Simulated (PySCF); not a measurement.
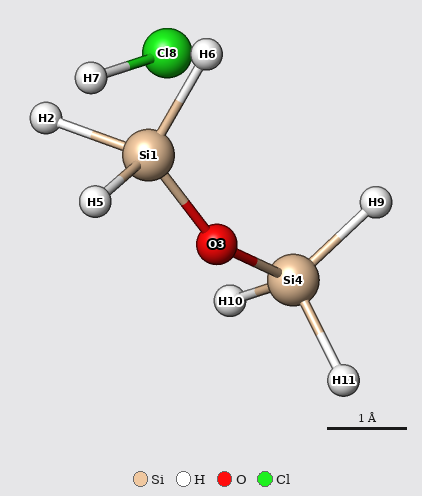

**Figure 1.** The starting structure (ball-and-stick view, seen at a tilt; atoms are numbered from 1 in the order of the input).

Geometry relaxation, with input and output: Si$_{2}$H$_{7}$ClO (part 1 of 2)

- system: Si$_{2}$H$_{7}$ClO
- method: RKS PBE0-D4/def2-TZVP, density fitting (PySCF 2.14.0)

The geometry is a transition state displaced along its imaginary mode. The reaction was set up to form Si1–Cl8 and H2–H7 and to break Si1–H2 and H7–Cl8 (atoms counted from 1 in the order of the input); sticks are drawn by distance alone.

**The program's output**
```
relax step 1: E = -30428.873465 eV, largest force component 2.6628 eV/A
relax step 2: E = -30429.312882 eV, largest force component 1.8601 eV/A
relax step 3: E = -30429.357995 eV, largest force component 3.4956 eV/A
relax step 4: E = -30429.737486 eV, largest force component 1.1350 eV/A
relax step 5: E = -30429.769504 eV, largest force component 0.8759 eV/A
relax step 6: E = -30429.812416 eV, largest force component 0.3435 eV/A
relax step 7: E = -30429.796316 eV, largest force component 0.7146 eV/A
relax step 8: E = -30429.837405 eV, largest force component 0.2387 eV/A
relax step 9: E = -30429.835666 eV, largest force component 0.4233 eV/A
relax step 10: E = -30429.844722 eV, largest force component 0.1717 eV/A
relax step 11: E = -30429.846603 eV, largest force component 0.2384 eV/A
relax step 12: E = -30429.849372 eV, largest force component 0.0441 eV/A
relax step 13: E = -30429.850273 eV, largest force component 0.0189 eV/A
relax step 14: E = -30429.851128 eV, largest force component 0.0376 eV/A
relax step 15: E = -30429.851870 eV, largest force component 0.0440 eV/A
relax step 16: E = -30429.852861 eV, largest force component 0.0559 eV/A
relax step 17: E = -30429.853702 eV, largest force component 0.0469 eV/A
relax step 18: E = -30429.854175 eV, largest force component 0.0239 eV/A
relax step 19: E = -30429.854390 eV, largest force component 0.0284 eV/A
relax step 20: E = -30429.854588 eV, largest force component 0.0304 eV/A
relax step 21: E = -30429.854791 eV, largest force component 0.0135 eV/A
relax step 22: E = -30429.854949 eV, largest force component 0.0103 eV/A
relax step 23: E = -30429.855049 eV, largest force component 0.0095 eV/A
relax step 24: E = -30429.855128 eV, largest force component 0.0110 eV/A
relax step 25: E = -30429.855163 eV, largest force component 0.0092 eV/A
relax step 26: E = -30429.855178 eV, largest force component 0.0056 eV/A
```

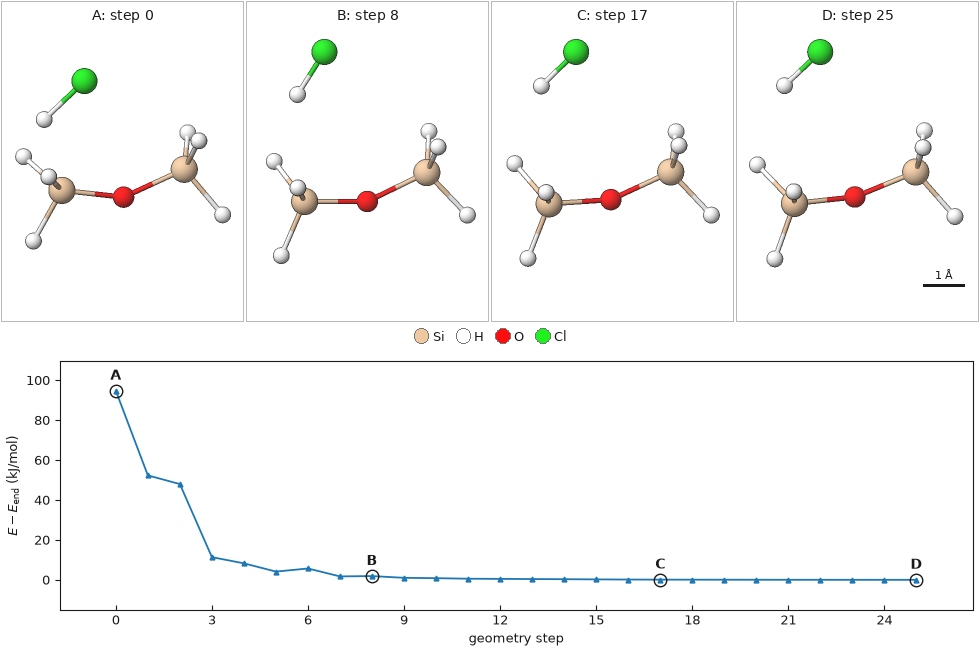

**Figure 2.** Frames of the relaxation (ball-and-stick view, seen on its broad side) above the curves, on which the letters mark them (the first geometry is step 0 here and step 1 in the log).

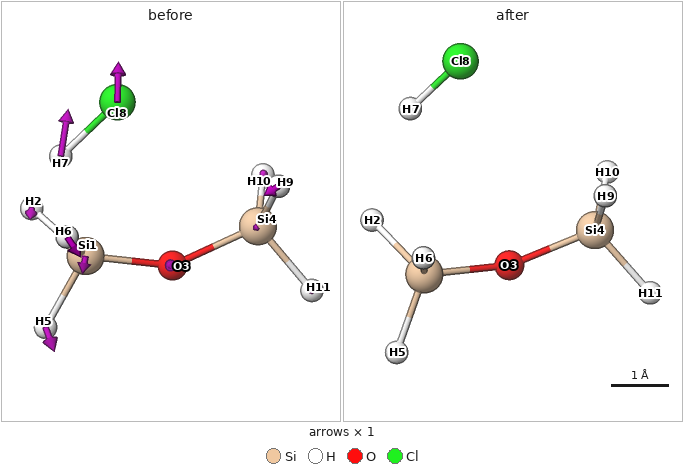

**Figure 3.** Before (left) and after (right) the relaxation, at one scale (ball-and-stick view, seen on its broad side). The pink arrows give the displacements, at true length. The largest move after the best rigid fit is that of H7, 0.86 Å. By element the largest moves are H 0.86 Å, Cl 0.75 Å, Si 0.33 Å, O 0.24 Å. Among the contacts that change: H7–Cl8 1.462 → 1.283 Å, Si1–H6 1.539 → 1.485 Å, Si1–O3 1.585 → 1.627 Å, O3–Si4 1.658 → 1.639 Å. Among the angles that change: H2–Si1–H5 91.5° → 108.3°, H2–Si1–O3 123.2° → 109.5°, O3–Si1–H6 116.6° → 111.1°. Over 25 geometry steps the energy falls by 94.7 kJ/mol. Largest force component: 2.7 eV/Å at the start, 0.0056 eV/Å at the end. (Atoms are counted from 1 in the order of the input.)

```
Total energy -30429.855178 eV, <S^2> 0.0000
```

**Trajectory as extended XYZ (Å, eV, eV/Å), 26 frames, from step=1 to step=26**
```
11
Properties=species:S:1:pos:R:3:forces:R:3 step=1 energy=-30428.87347
Si   -0.7834    0.9365   -0.6173   -2.6628   1.0634  -0.0026
H     0.2213    1.9120   -1.1510    0.5432   0.2713  -0.3038
O    -0.4716   -0.6030   -0.4060    0.4766  -0.8064   0.1369
Si    0.3331   -1.7615    0.4644   -0.1428  -0.2847  -0.2108
H    -1.6239    1.0669   -1.8490   -0.0926  -0.2737   0.1963
H    -1.4565    1.6714    0.5549    0.4092  -0.5779  -0.7967
H     0.7658    1.8475   -0.1601    1.1556  -0.2475   1.1673
Cl    1.3605    1.3641    1.0854    0.2311   0.4775  -0.2621
H     0.1828   -1.5797    1.9215   -0.0539   0.1127   0.0624
H     1.7575   -1.7908    0.0857    0.1134   0.0752  -0.0276
H    -0.2856   -3.0632    0.0714    0.0226   0.1894   0.0418
11
Properties=species:S:1:pos:R:3:forces:R:3 step=2 energy=-30429.31288
Si   -0.8676    0.9559   -0.6838   -1.4405   0.3052   0.0415
H     0.2018    1.8627   -1.1294    0.3691   0.2079  -0.4847
O    -0.4446   -0.5677   -0.4021    0.1564  -0.3706   0.0202
Si    0.3288   -1.7485    0.4513   -0.1262  -0.0857  -0.1446
H    -1.7126    1.0406   -1.8865   -0.3922  -0.2557  -0.0282
H    -1.4715    1.6449    0.5182    0.0687  -0.3515  -0.4746
H     0.8727    1.7708   -0.0094    0.0599   0.5334  -0.7847
Cl    1.4482    1.4366    1.0754    1.2750  -0.2613   1.8601
H     0.1730   -1.5640    1.9124   -0.0350   0.0848   0.0110
H     1.7618   -1.7836    0.0907    0.0669   0.0556  -0.0189
H    -0.2900   -3.0476    0.0633   -0.0027   0.1369   0.0038
11
Properties=species:S:1:pos:R:3:forces:R:3 step=3 energy=-30429.35799
Si   -1.0712    0.9604   -0.7127    3.4956  -1.7726  -1.0645
H     0.2483    1.7390   -1.0719   -1.0152  -0.0179  -0.2208
O    -0.4214   -0.5454   -0.4357   -0.9532   0.7962  -0.2153
Si    0.3232   -1.7290    0.4271   -0.1006   0.3440   0.0959
H    -1.8757    0.9728   -1.9118   -0.6400  -0.0385  -0.3676
H    -1.5216    1.5610    0.4557   -1.0623   0.8085   1.5446
H     1.0910    1.7919   -0.0165    0.6167  -0.3511   1.5205
Cl    1.6349    1.5310    1.2297   -0.3115   0.3574  -1.1245
H     0.1138   -1.5211    1.8882    0.0454  -0.0016  -0.1081
H     1.7721   -1.7448    0.1042   -0.0488  -0.0089   0.0106
H    -0.2939   -3.0167    0.0447   -0.0275  -0.1149  -0.0707
11
Properties=species:S:1:pos:R:3:forces:R:3 step=4 energy=-30429.73749
Si   -0.9952    0.9407   -0.7989   -0.2226  -0.3452   1.1350
H     0.2003    1.7631   -1.1039    0.0275   0.1854  -0.5004
O    -0.4911   -0.5672   -0.4431   -0.1395   0.1979  -0.3614
Si    0.2955   -1.7175    0.4118    0.0549  -0.0257   0.0761
H    -1.9819    0.9201   -1.9112    0.1614   0.0491   0.0723
H    -1.5296    1.5447    0.4843   -0.0792  -0.0993  -0.5858
H     1.1155    1.7886    0.1583    0.1861   0.0376   0.1213
Cl    1.8209    1.5658    1.2217    0.0944   0.0180   0.0989
H     0.1271   -1.4921    1.8705   -0.0104   0.0135  -0.0363
H     1.7427   -1.7287    0.0730   -0.0619   0.0342  -0.0169
H    -0.3060   -3.0185    0.0389   -0.0110  -0.0663  -0.0020
11
Properties=species:S:1:pos:R:3:forces:R:3 step=5 energy=-30429.76950
Si   -0.9349    0.9314   -0.7331   -0.8759   0.1715  -0.7043
H     0.2322    1.7511   -1.1494    0.1039   0.1027  -0.0761
O    -0.5130   -0.6033   -0.4988    0.2396  -0.3561   0.2349
Si    0.2541   -1.7333    0.4079    0.1538  -0.0910   0.0899
H    -1.9020    0.9289   -1.8721    0.1387   0.1087   0.1216
H    -1.5810    1.5649    0.4355    0.0896  -0.0059   0.1722
H     1.1850    1.8106    0.1643   -0.1698   0.1811  -0.5026
Cl    1.8216    1.5855    1.2416    0.4369  -0.1236   0.7060
H     0.0028   -1.4899    1.8540   -0.0094  -0.0192  -0.0659
H     1.7194   -1.6924    0.1441   -0.1148  -0.0045   0.0014
H    -0.2874   -3.0580    0.0110    0.0068   0.0362   0.0228
11
Properties=species:S:1:pos:R:3:forces:R:3 step=6 energy=-30429.81242
Si   -0.9798    0.9218   -0.7481   -0.0647   0.0766  -0.1700
H     0.1819    1.7959   -1.1301   -0.0316  -0.1157  -0.0538
O    -0.5129   -0.6046   -0.4798    0.0559  -0.0474   0.0433
Si    0.2562   -1.7489    0.4106   -0.0619   0.0244  -0.0389
H    -1.9242    0.9329   -1.8828   -0.0687   0.0154  -0.0648
H    -1.5821    1.5398    0.4481   -0.0912   0.0072   0.1481
H     1.2044    1.8249    0.1664    0.3184  -0.0144   0.3435
Cl    1.9237    1.6225    1.2376   -0.1565   0.0440  -0.2399
H     0.0799   -1.4771    1.8574    0.0059   0.0059   0.0200
H     1.6903   -1.7481    0.0534    0.0971  -0.0239   0.0151
H    -0.3433   -3.0647    0.0736   -0.0030   0.0274  -0.0020
11
Properties=species:S:1:pos:R:3:forces:R:3 step=7 energy=-30429.79632
Si   -1.0386    0.9280   -0.7845    0.7146  -0.1258   0.5700
H     0.2254    1.6694   -1.1568   -0.4185   0.1461  -0.0762
O    -0.5194   -0.5905   -0.4896   -0.3085   0.0699  -0.1510
Si    0.2510   -1.7300    0.4009   -0.0884   0.0428  -0.0366
H    -2.0110    0.9988   -1.8892   -0.0567  -0.1019  -0.1140
H    -1.6093    1.5247    0.4677    0.0563  -0.0434  -0.2845
H     1.2982    1.8111    0.2149   -0.1417   0.0717  -0.2928
Cl    1.9880    1.6218    1.2723    0.2342  -0.0594   0.3620
H    -0.0071   -1.4959    1.8436    0.0253  -0.0096   0.0114
H     1.7099   -1.6966    0.1285   -0.0274   0.0210   0.0001
H    -0.2964   -3.0504    0.0022    0.0109  -0.0114   0.0121
11
Properties=species:S:1:pos:R:3:forces:R:3 step=8 energy=-30429.83740
Si   -1.0193    0.9124   -0.7724   -0.0144  -0.2387   0.1227
H     0.1509    1.7592   -1.1327    0.0649   0.0629  -0.1353
O    -0.5258   -0.6120   -0.4853   -0.0776   0.1698  -0.1339
Si    0.2458   -1.7471    0.4054    0.0318   0.0286   0.0435
H    -1.9784    0.9234   -1.9024    0.0202  -0.0116   0.0200
H    -1.6163    1.5008    0.4479   -0.0934   0.0306   0.0267
H     1.3186    1.8663    0.1973   -0.0714   0.0588  -0.1750
Cl    2.0053    1.6675    1.2593    0.1523  -0.0521   0.2330
H     0.0474   -1.4821    1.8518   -0.0069  -0.0037   0.0170
H     1.6953   -1.7354    0.0910    0.0033  -0.0037  -0.0119
H    -0.3335   -3.0638    0.0524   -0.0091  -0.0412  -0.0061
11
Properties=species:S:1:pos:R:3:forces:R:3 step=9 energy=-30429.83567
Si   -1.0359    0.9073   -0.7345   -0.2198   0.0096  -0.2513
H     0.1314    1.7294   -1.1783    0.0088   0.0569   0.0301
O    -0.5530   -0.6216   -0.4925    0.0663  -0.0931   0.1048
Si    0.2481   -1.7349    0.4090   -0.0397  -0.0397  -0.0264
H    -2.0357    0.9225   -1.8380    0.0761   0.0121   0.1073
H    -1.6153    1.5127    0.4913    0.0503  -0.0196   0.0066
H     1.3428    1.8386    0.1414    0.3327  -0.0378   0.4233
Cl    2.0707    1.6689    1.2120   -0.2795   0.0476  -0.4003
H     0.0418   -1.4665    1.8545    0.0004   0.0075  -0.0022
H     1.6968   -1.6991    0.0912   -0.0099   0.0152  -0.0058
H    -0.3037   -3.0702    0.0626    0.0143   0.0412   0.0141
11
Properties=species:S:1:pos:R:3:forces:R:3 step=10 energy=-30429.84472
Si   -1.0280    0.9066   -0.7550    0.0735   0.1717   0.0036
H     0.1441    1.7700   -1.1364   -0.1081  -0.1008   0.0189
O    -0.5472   -0.6236   -0.5153    0.0629  -0.0859   0.0853
Si    0.2252   -1.7477    0.3978   -0.0307   0.0029  -0.0431
H    -1.9874    0.9303   -1.8761   -0.0789   0.0169  -0.0687
H    -1.6341    1.4899    0.4708    0.0122  -0.0395  -0.0263
H     1.3913    1.8773    0.1978    0.0051   0.0245  -0.0315
Cl    2.0764    1.6617    1.2636    0.0353  -0.0277   0.0591
H     0.0321   -1.4653    1.8430    0.0008   0.0162  -0.0161
H     1.6696   -1.7401    0.0653    0.0242  -0.0042   0.0155
H    -0.3553   -3.0739    0.0683    0.0035   0.0259   0.0033
11
Properties=species:S:1:pos:R:3:forces:R:3 step=11 energy=-30429.84660
Si   -1.0596    0.8948   -0.7576   -0.0459  -0.2384   0.0475
H     0.0916    1.7520   -1.1492    0.0753   0.0749  -0.0783
O    -0.5419   -0.6288   -0.4997   -0.0943   0.1865  -0.1187
Si    0.2445   -1.7456    0.4006    0.0259   0.0197   0.0646
H    -2.0526    0.9046   -1.8621    0.0580  -0.0209   0.0502
H    -1.6473    1.4627    0.4781   -0.0465   0.0257   0.0325
H     1.4169    1.9063    0.1843   -0.0628   0.0392  -0.1265
Cl    2.1128    1.6937    1.2377    0.0875  -0.0450   0.1412
H     0.0628   -1.4510    1.8452    0.0019  -0.0155  -0.0036
H     1.6897   -1.7314    0.0662    0.0022  -0.0086  -0.0061
H    -0.3321   -3.0737    0.0819   -0.0011  -0.0175  -0.0024
11
Properties=species:S:1:pos:R:3:forces:R:3 step=12 energy=-30429.84937
Si   -1.0608    0.8955   -0.7497   -0.0121  -0.0441   0.0004
H     0.0934    1.7563   -1.1494    0.0034   0.0112  -0.0219
O    -0.5529   -0.6301   -0.5096   -0.0010   0.0390  -0.0141
Si    0.2370   -1.7424    0.3981    0.0003   0.0038   0.0093
H    -2.0517    0.9108   -1.8519    0.0074  -0.0039   0.0134
H    -1.6479    1.4632    0.4892   -0.0135   0.0024   0.0056
H     1.4368    1.9027    0.1805    0.0020   0.0170  -0.0229
Cl    2.1324    1.6787    1.2368    0.0145  -0.0242   0.0322
H     0.0567   -1.4465    1.8420   -0.0013   0.0014  -0.0012
H     1.6815   -1.7316    0.0606   -0.0013   0.0022  -0.0026
H    -0.3397   -3.0722    0.0833    0.0016  -0.0044   0.0020
11
Properties=species:S:1:pos:R:3:forces:R:3 step=13 energy=-30429.85027
Si   -1.0715    0.8914   -0.7451   -0.0051  -0.0052  -0.0062
H     0.0754    1.7616   -1.1510   -0.0130  -0.0046  -0.0024
O    -0.5535   -0.6329   -0.5176    0.0062   0.0189   0.0166
Si    0.2388   -1.7388    0.3971   -0.0048  -0.0015  -0.0074
H    -2.0695    0.9046   -1.8400   -0.0003  -0.0022   0.0041
H    -1.6582    1.4521    0.4990    0.0066  -0.0126  -0.0076
H     1.4608    1.9116    0.1757    0.0181   0.0076   0.0083
Cl    2.1540    1.6721    1.2312   -0.0114  -0.0165  -0.0055
H     0.0634   -1.4330    1.8399   -0.0002   0.0038  -0.0071
H     1.6815   -1.7288    0.0518    0.0004   0.0000   0.0046
H    -0.3370   -3.0729    0.0951    0.0033   0.0127   0.0027
```

The PBE0-D4/def2-TZVP run behind this (11 atoms in its input) took 11 min on 4 threads of Intel Xeon at 2.5 GHz. The host was shared, so the time is rough.
